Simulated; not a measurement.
## Molecular dynamics of ZrN2H6O2 (part 1 of 3)

- system: ZrN2H6O2
- method: RHF/def2-SVP

It belongs to a series of runs on one base structure; here: dynamics from the last frame of an earlier run. Figures and captions count atoms from 1; the log counts them from 0 in places.

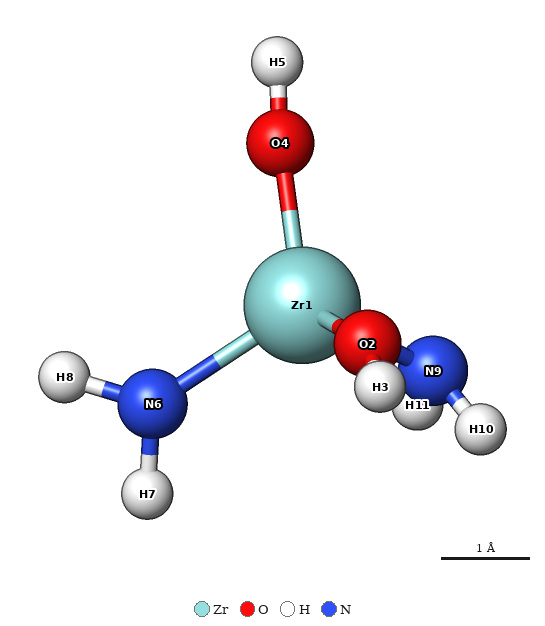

*The structure as given in the input (ball-and-stick view, seen on its broad side; atoms are numbered from 1 in the order of the input). Sticks mark near contacts.*

Bond lengths as drawn: H–N 0.94 to 1.08 Å, H–O 0.94 Å, N–Zr 2.07 to 2.08 Å and O–Zr 1.92 to 1.94 Å.

Input file
```yaml
crystal:
  periodic: [false, false, false]
  atoms:
    - { symbol: Zr, position_ang: [-0.094028, -0.102396, -0.004371] }
    - { symbol: O, position_ang: [-0.50704, -0.25784, 1.861803] }
    - { symbol: H, position_ang: [-0.960285, -0.100793, 2.667307] }
    - { symbol: O, position_ang: [1.747651, -0.243708, -0.582022] }
    - { symbol: H, position_ang: [2.661446, -0.37424, -0.764558] }
    - { symbol: "N", position_ang: [-1.029519, 1.608414, -0.693404] }
    - { symbol: H, position_ang: [-2.05975, 1.727554, -0.921204] }
    - { symbol: H, position_ang: [-0.618706, 2.481754, -1.152268] }
    - { symbol: "N", position_ang: [-1.09378, -1.784133, -0.71401] }
    - { symbol: H, position_ang: [-1.798464, -2.109143, -0.185252] }
    - { symbol: H, position_ang: [-1.519763, -1.852033, -1.700904] }
basis:
  gaussian: { orbitals: def2-SVP }
hamiltonian:
  xc: hf
md:
  timestep: 0.25
  n_steps: 166
  ensemble: nvt_langevin
  temperature: 300.0
  initial_velocities: maxwell_boltzmann
  seed: 467245
  friction: 0.01
  temperature_schedule:
    - { n_steps: 41, end_temperature: 300.0 }
    - { n_steps: 125, end_temperature: 900.0 }
```

Launch command:
```bash
dft run input.yaml --threads 2 --pin off --max-ram 3072MiB --backend cpu --events-out ev --progress --plain --runs-dir out
```

Output
```
Engine: dft, aarch64-unknown-linux-gnu
Functional definition: HF
  exchange = exact_x
  correlation = 0
1283 factors; integrals over basis functions are off by at most 3.6e-4 eV
mean field evaluation 1: about -8389.1540 eV, gradient 6.8e1 eV
mean field evaluation 2: about -8389.2629 eV, gradient 6.8e1 eV
mean field evaluation 4: about -8398.0266 eV, gradient 3.6e0 eV
mean field evaluation 8: about -8398.0990 eV, gradient 1.2e-1 eV
mean field -8398.09906225 eV, -308.6244481015 hartree, gradient 7.4e-5 eV, S^2 0.000000; 0 other end points of the search recorded, 0 dependent functions left out
the calculation of the forces begins
reference -8398.09906225 eV, -308.6244481015 hartree; 24, 24 occupied and 93, 93 virtual orbitals, 1283 factors
md step     0: t =     0.00 fs  T =   272.7 K (target 300.0 K)  F+E_penalty+E_count = -8398.09906225 eV  E_kin = 0.387780 eV  (37 SCF iters)
these checks for a lower state are left out or cut short: starts, cluster_reference, orbital_swaps, neighbouring_geometries, increment
1283 factors; integrals over basis functions are off by at most 3.8e-4 eV
mean field evaluation 16: about -8398.1106 eV, gradient 1.4e-3 eV
mean field -8398.11063034 eV, -308.6248732212 hartree, gradient 8.2e-6 eV, S^2 0.000000; 0 other end points of the search recorded, 0 dependent functions left out
the calculation of the forces begins
reference -8398.11063034 eV, -308.6248732212 hartree; 24, 24 occupied and 93, 93 virtual orbitals, 1283 factors
md step     1: t =     0.25 fs  T =   284.9 K (target 300.0 K)  F+E_penalty+E_count = -8398.11063034 eV  E_kin = 0.405067 eV  (39 SCF iters)
[... from here on the SCF iterations and repeated set-up lines of each step are left out, up to the last step ...]
md step     2: t =     0.50 fs  T =   314.0 K (target 300.0 K)  F+E_penalty+E_count = -8398.14222149 eV  E_kin = 0.446488 eV  (39 SCF iters)
md step     3: t =     0.75 fs  T =   330.9 K (target 300.0 K)  F+E_penalty+E_count = -8398.18683784 eV  E_kin = 0.470487 eV  (39 SCF iters)
md step     4: t =     1.00 fs  T =   368.3 K (target 300.0 K)  F+E_penalty+E_count = -8398.23608647 eV  E_kin = 0.523611 eV  (39 SCF iters)
md step     5: t =     1.25 fs  T =   397.2 K (target 300.0 K)  F+E_penalty+E_count = -8398.28273045 eV  E_kin = 0.564826 eV  (39 SCF iters)
md step     6: t =     1.50 fs  T =   419.9 K (target 300.0 K)  F+E_penalty+E_count = -8398.32256526 eV  E_kin = 0.596969 eV  (39 SCF iters)
md step     7: t =     1.75 fs  T =   441.9 K (target 300.0 K)  F+E_penalty+E_count = -8398.35217436 eV  E_kin = 0.628391 eV  (39 SCF iters)
md step     8: t =     2.00 fs  T =   448.9 K (target 300.0 K)  F+E_penalty+E_count = -8398.37000822 eV  E_kin = 0.638202 eV  (39 SCF iters)
md step     9: t =     2.25 fs  T =   455.0 K (target 300.0 K)  F+E_penalty+E_count = -8398.37453811 eV  E_kin = 0.646908 eV  (39 SCF iters)
md step    10: t =     2.50 fs  T =   454.9 K (target 300.0 K)  F+E_penalty+E_count = -8398.36415137 eV  E_kin = 0.646752 eV  (39 SCF iters)
md step    11: t =     2.75 fs  T =   440.8 K (target 300.0 K)  F+E_penalty+E_count = -8398.33912465 eV  E_kin = 0.626826 eV  (39 SCF iters)
md step    12: t =     3.00 fs  T =   416.0 K (target 300.0 K)  F+E_penalty+E_count = -8398.30008170 eV  E_kin = 0.591552 eV  (39 SCF iters)
md step    13: t =     3.25 fs  T =   380.3 K (target 300.0 K)  F+E_penalty+E_count = -8398.25129253 eV  E_kin = 0.540754 eV  (39 SCF iters)
md step    14: t =     3.50 fs  T =   365.8 K (target 300.0 K)  F+E_penalty+E_count = -8398.19836217 eV  E_kin = 0.520174 eV  (39 SCF iters)
md step    15: t =     3.75 fs  T =   337.9 K (target 300.0 K)  F+E_penalty+E_count = -8398.14569593 eV  E_kin = 0.480436 eV  (39 SCF iters)
md step    16: t =     4.00 fs  T =   307.0 K (target 300.0 K)  F+E_penalty+E_count = -8398.10106335 eV  E_kin = 0.436555 eV  (40 SCF iters)
md step    17: t =     4.25 fs  T =   273.1 K (target 300.0 K)  F+E_penalty+E_count = -8398.06977806 eV  E_kin = 0.388356 eV  (40 SCF iters)
md step    18: t =     4.50 fs  T =   269.6 K (target 300.0 K)  F+E_penalty+E_count = -8398.05471680 eV  E_kin = 0.383381 eV  (39 SCF iters)
md step    19: t =     4.75 fs  T =   275.0 K (target 300.0 K)  F+E_penalty+E_count = -8398.06021077 eV  E_kin = 0.390956 eV  (40 SCF iters)
md step    20: t =     5.00 fs  T =   290.4 K (target 300.0 K)  F+E_penalty+E_count = -8398.08825569 eV  E_kin = 0.412970 eV  (39 SCF iters)
md step    21: t =     5.25 fs  T =   325.9 K (target 300.0 K)  F+E_penalty+E_count = -8398.13392434 eV  E_kin = 0.463419 eV  (39 SCF iters)
md step    22: t =     5.50 fs  T =   354.6 K (target 300.0 K)  F+E_penalty+E_count = -8398.19118270 eV  E_kin = 0.504173 eV  (39 SCF iters)
md step    23: t =     5.75 fs  T =   403.9 K (target 300.0 K)  F+E_penalty+E_count = -8398.25382201 eV  E_kin = 0.574332 eV  (39 SCF iters)
md step    24: t =     6.00 fs  T =   441.7 K (target 300.0 K)  F+E_penalty+E_count = -8398.31185794 eV  E_kin = 0.627974 eV  (40 SCF iters)
md step    25: t =     6.25 fs  T =   475.9 K (target 300.0 K)  F+E_penalty+E_count = -8398.35689274 eV  E_kin = 0.676685 eV  (39 SCF iters)
md step    26: t =     6.50 fs  T =   508.7 K (target 300.0 K)  F+E_penalty+E_count = -8398.38330954 eV  E_kin = 0.723343 eV  (39 SCF iters)
md step    27: t =     6.75 fs  T =   528.5 K (target 300.0 K)  F+E_penalty+E_count = -8398.38653246 eV  E_kin = 0.751508 eV  (39 SCF iters)
md step    28: t =     7.00 fs  T =   487.6 K (target 300.0 K)  F+E_penalty+E_count = -8398.36509435 eV  E_kin = 0.693333 eV  (39 SCF iters)
md step    29: t =     7.25 fs  T =   460.4 K (target 300.0 K)  F+E_penalty+E_count = -8398.32174023 eV  E_kin = 0.654655 eV  (39 SCF iters)
md step    30: t =     7.50 fs  T =   433.7 K (target 300.0 K)  F+E_penalty+E_count = -8398.26073998 eV  E_kin = 0.616602 eV  (39 SCF iters)
md step    31: t =     7.75 fs  T =   383.2 K (target 300.0 K)  F+E_penalty+E_count = -8398.18887306 eV  E_kin = 0.544915 eV  (39 SCF iters)
md step    32: t =     8.00 fs  T =   336.7 K (target 300.0 K)  F+E_penalty+E_count = -8398.11504850 eV  E_kin = 0.478687 eV  (39 SCF iters)
md step    33: t =     8.25 fs  T =   290.4 K (target 300.0 K)  F+E_penalty+E_count = -8398.04841248 eV  E_kin = 0.412946 eV  (39 SCF iters)
md step    34: t =     8.50 fs  T =   257.3 K (target 300.0 K)  F+E_penalty+E_count = -8397.99748675 eV  E_kin = 0.365849 eV  (39 SCF iters)
md step    35: t =     8.75 fs  T =   239.5 K (target 300.0 K)  F+E_penalty+E_count = -8397.96717071 eV  E_kin = 0.340541 eV  (39 SCF iters)
md step    36: t =     9.00 fs  T =   242.2 K (target 300.0 K)  F+E_penalty+E_count = -8397.95978328 eV  E_kin = 0.344332 eV  (39 SCF iters)
md step    37: t =     9.25 fs  T =   255.6 K (target 300.0 K)  F+E_penalty+E_count = -8397.97607190 eV  E_kin = 0.363397 eV  (39 SCF iters)
md step    38: t =     9.50 fs  T =   288.1 K (target 300.0 K)  F+E_penalty+E_count = -8398.01213231 eV  E_kin = 0.409631 eV  (37 SCF iters)
md step    39: t =     9.75 fs  T =   315.2 K (target 300.0 K)  F+E_penalty+E_count = -8398.06136213 eV  E_kin = 0.448203 eV  (39 SCF iters)
md step    40: t =    10.00 fs  T =   353.6 K (target 300.0 K)  F+E_penalty+E_count = -8398.11567846 eV  E_kin = 0.502831 eV  (40 SCF iters)
md step    41: t =    10.25 fs  T =   385.9 K (target 300.0 K)  F+E_penalty+E_count = -8398.16886054 eV  E_kin = 0.548647 eV  (39 SCF iters)
md step    42: t =    10.50 fs  T =   421.2 K (target 302.4 K)  F+E_penalty+E_count = -8398.21533746 eV  E_kin = 0.598855 eV  (40 SCF iters)
md step    43: t =    10.75 fs  T =   446.2 K (target 307.2 K)  F+E_penalty+E_count = -8398.25067269 eV  E_kin = 0.634371 eV  (39 SCF iters)
md step    44: t =    11.00 fs  T =   464.0 K (target 312.0 K)  F+E_penalty+E_count = -8398.27219717 eV  E_kin = 0.659810 eV  (39 SCF iters)
md step    45: t =    11.25 fs  T =   472.7 K (target 316.8 K)  F+E_penalty+E_count = -8398.27765556 eV  E_kin = 0.672076 eV  (39 SCF iters)
md step    46: t =    11.50 fs  T =   464.8 K (target 321.6 K)  F+E_penalty+E_count = -8398.26580381 eV  E_kin = 0.660866 eV  (39 SCF iters)
md step    47: t =    11.75 fs  T =   449.9 K (target 326.4 K)  F+E_penalty+E_count = -8398.23829103 eV  E_kin = 0.639641 eV  (40 SCF iters)
md step    48: t =    12.00 fs  T =   424.7 K (target 331.2 K)  F+E_penalty+E_count = -8398.19678678 eV  E_kin = 0.603799 eV  (40 SCF iters)
md step    49: t =    12.25 fs  T =   391.8 K (target 336.0 K)  F+E_penalty+E_count = -8398.14459389 eV  E_kin = 0.557042 eV  (40 SCF iters)
md step    50: t =    12.50 fs  T =   353.3 K (target 340.8 K)  F+E_penalty+E_count = -8398.08727786 eV  E_kin = 0.502379 eV  (40 SCF iters)
md step    51: t =    12.75 fs  T =   316.8 K (target 345.6 K)  F+E_penalty+E_count = -8398.02901893 eV  E_kin = 0.450507 eV  (39 SCF iters)
md step    52: t =    13.00 fs  T =   276.2 K (target 350.4 K)  F+E_penalty+E_count = -8397.97561487 eV  E_kin = 0.392720 eV  (40 SCF iters)
md step    53: t =    13.25 fs  T =   257.0 K (target 355.2 K)  F+E_penalty+E_count = -8397.93634947 eV  E_kin = 0.365418 eV  (39 SCF iters)
md step    54: t =    13.50 fs  T =   241.7 K (target 360.0 K)  F+E_penalty+E_count = -8397.91890494 eV  E_kin = 0.343720 eV  (39 SCF iters)
md step    55: t =    13.75 fs  T =   245.4 K (target 364.8 K)  F+E_penalty+E_count = -8397.92642715 eV  E_kin = 0.348991 eV  (39 SCF iters)
md step    56: t =    14.00 fs  T =   273.1 K (target 369.6 K)  F+E_penalty+E_count = -8397.95645738 eV  E_kin = 0.388284 eV  (39 SCF iters)
md step    57: t =    14.25 fs  T =   303.8 K (target 374.4 K)  F+E_penalty+E_count = -8398.00573206 eV  E_kin = 0.431938 eV  (38 SCF iters)
md step    58: t =    14.50 fs  T =   338.5 K (target 379.2 K)  F+E_penalty+E_count = -8398.06954447 eV  E_kin = 0.481273 eV  (39 SCF iters)
md step    59: t =    14.75 fs  T =   387.0 K (target 384.0 K)  F+E_penalty+E_count = -8398.14160456 eV  E_kin = 0.550311 eV  (39 SCF iters)
md step    60: t =    15.00 fs  T =   438.8 K (target 388.8 K)  F+E_penalty+E_count = -8398.21443562 eV  E_kin = 0.623892 eV  (40 SCF iters)
md step    61: t =    15.25 fs  T =   483.9 K (target 393.6 K)  F+E_penalty+E_count = -8398.27906490 eV  E_kin = 0.687992 eV  (39 SCF iters)
md step    62: t =    15.50 fs  T =   513.7 K (target 398.4 K)  F+E_penalty+E_count = -8398.32817137 eV  E_kin = 0.730471 eV  (39 SCF iters)
md step    63: t =    15.75 fs  T =   528.3 K (target 403.2 K)  F+E_penalty+E_count = -8398.35707301 eV  E_kin = 0.751145 eV  (39 SCF iters)
md step    64: t =    16.00 fs  T =   522.2 K (target 408.0 K)  F+E_penalty+E_count = -8398.36455720 eV  E_kin = 0.742566 eV  (39 SCF iters)
md step    65: t =    16.25 fs  T =   503.0 K (target 412.8 K)  F+E_penalty+E_count = -8398.35166858 eV  E_kin = 0.715150 eV  (39 SCF iters)
md step    66: t =    16.50 fs  T =   501.2 K (target 417.6 K)  F+E_penalty+E_count = -8398.31979489 eV  E_kin = 0.712570 eV  (39 SCF iters)
md step    67: t =    16.75 fs  T =   489.1 K (target 422.4 K)  F+E_penalty+E_count = -8398.26956430 eV  E_kin = 0.695475 eV  (39 SCF iters)
md step    68: t =    17.00 fs  T =   447.7 K (target 427.2 K)  F+E_penalty+E_count = -8398.20474977 eV  E_kin = 0.636585 eV  (39 SCF iters)
md step    69: t =    17.25 fs  T =   391.2 K (target 432.0 K)  F+E_penalty+E_count = -8398.13386921 eV  E_kin = 0.556264 eV  (39 SCF iters)
md step    70: t =    17.50 fs  T =   359.6 K (target 436.8 K)  F+E_penalty+E_count = -8398.06497014 eV  E_kin = 0.511295 eV  (40 SCF iters)
md step    71: t =    17.75 fs  T =   316.7 K (target 441.6 K)  F+E_penalty+E_count = -8398.00950428 eV  E_kin = 0.450299 eV  (40 SCF iters)
md step    72: t =    18.00 fs  T =   301.0 K (target 446.4 K)  F+E_penalty+E_count = -8397.97909997 eV  E_kin = 0.428014 eV  (39 SCF iters)
md step    73: t =    18.25 fs  T =   297.7 K (target 451.2 K)  F+E_penalty+E_count = -8397.97614209 eV  E_kin = 0.423319 eV  (39 SCF iters)
md step    74: t =    18.50 fs  T =   318.9 K (target 456.0 K)  F+E_penalty+E_count = -8397.99950765 eV  E_kin = 0.453449 eV  (39 SCF iters)
md step    75: t =    18.75 fs  T =   353.3 K (target 460.8 K)  F+E_penalty+E_count = -8398.04530932 eV  E_kin = 0.502289 eV  (39 SCF iters)
md step    76: t =    19.00 fs  T =   387.0 K (target 465.6 K)  F+E_penalty+E_count = -8398.10744876 eV  E_kin = 0.550252 eV  (39 SCF iters)
md step    77: t =    19.25 fs  T =   413.0 K (target 470.4 K)  F+E_penalty+E_count = -8398.17823800 eV  E_kin = 0.587212 eV  (39 SCF iters)
md step    78: t =    19.50 fs  T =   458.7 K (target 475.2 K)  F+E_penalty+E_count = -8398.24817294 eV  E_kin = 0.652186 eV  (39 SCF iters)
md step    79: t =    19.75 fs  T =   497.5 K (target 480.0 K)  F+E_penalty+E_count = -8398.30862999 eV  E_kin = 0.707409 eV  (40 SCF iters)
md step    80: t =    20.00 fs  T =   520.5 K (target 484.8 K)  F+E_penalty+E_count = -8398.35335156 eV  E_kin = 0.740075 eV  (40 SCF iters)
md step    81: t =    20.25 fs  T =   550.2 K (target 489.6 K)  F+E_penalty+E_count = -8398.37920980 eV  E_kin = 0.782299 eV  (39 SCF iters)
md step    82: t =    20.50 fs  T =   549.5 K (target 494.4 K)  F+E_penalty+E_count = -8398.38386898 eV  E_kin = 0.781320 eV  (39 SCF iters)
md step    83: t =    20.75 fs  T =   525.7 K (target 499.2 K)  F+E_penalty+E_count = -8398.36615493 eV  E_kin = 0.747477 eV  (39 SCF iters)
md step    84: t =    21.00 fs  T =   498.5 K (target 504.0 K)  F+E_penalty+E_count = -8398.32737689 eV  E_kin = 0.708816 eV  (39 SCF iters)
md step    85: t =    21.25 fs  T =   481.6 K (target 508.8 K)  F+E_penalty+E_count = -8398.27037459 eV  E_kin = 0.684753 eV  (39 SCF iters)
md step    86: t =    21.50 fs  T =   433.8 K (target 513.6 K)  F+E_penalty+E_count = -8398.20168208 eV  E_kin = 0.616784 eV  (39 SCF iters)
md step    87: t =    21.75 fs  T =   384.6 K (target 518.4 K)  F+E_penalty+E_count = -8398.13013072 eV  E_kin = 0.546826 eV  (39 SCF iters)
md step    88: t =    22.00 fs  T =   339.4 K (target 523.2 K)  F+E_penalty+E_count = -8398.06380016 eV  E_kin = 0.482650 eV  (39 SCF iters)
md step    89: t =    22.25 fs  T =   293.1 K (target 528.0 K)  F+E_penalty+E_count = -8398.01230693 eV  E_kin = 0.416811 eV  (39 SCF iters)
md step    90: t =    22.50 fs  T =   258.6 K (target 532.8 K)  F+E_penalty+E_count = -8397.98186482 eV  E_kin = 0.367755 eV  (39 SCF iters)
md step    91: t =    22.75 fs  T =   258.8 K (target 537.6 K)  F+E_penalty+E_count = -8397.97747014 eV  E_kin = 0.368026 eV  (39 SCF iters)
md step    92: t =    23.00 fs  T =   287.9 K (target 542.4 K)  F+E_penalty+E_count = -8398.00225527 eV  E_kin = 0.409377 eV  (39 SCF iters)
md step    93: t =    23.25 fs  T =   313.7 K (target 547.2 K)  F+E_penalty+E_count = -8398.05023876 eV  E_kin = 0.445983 eV  (39 SCF iters)
md step    94: t =    23.50 fs  T =   340.5 K (target 552.0 K)  F+E_penalty+E_count = -8398.11292285 eV  E_kin = 0.484090 eV  (39 SCF iters)
md step    95: t =    23.75 fs  T =   407.6 K (target 556.8 K)  F+E_penalty+E_count = -8398.18552755 eV  E_kin = 0.579613 eV  (39 SCF iters)
md step    96: t =    24.00 fs  T =   490.1 K (target 561.6 K)  F+E_penalty+E_count = -8398.26330092 eV  E_kin = 0.696805 eV  (39 SCF iters)
```

The run behind this (11 atoms in its input) took 4.9 min of wall time on 2 threads of Arm Neoverse V1, with a peak memory of 0.25 GiB. The host was shared, and the program was a development build.
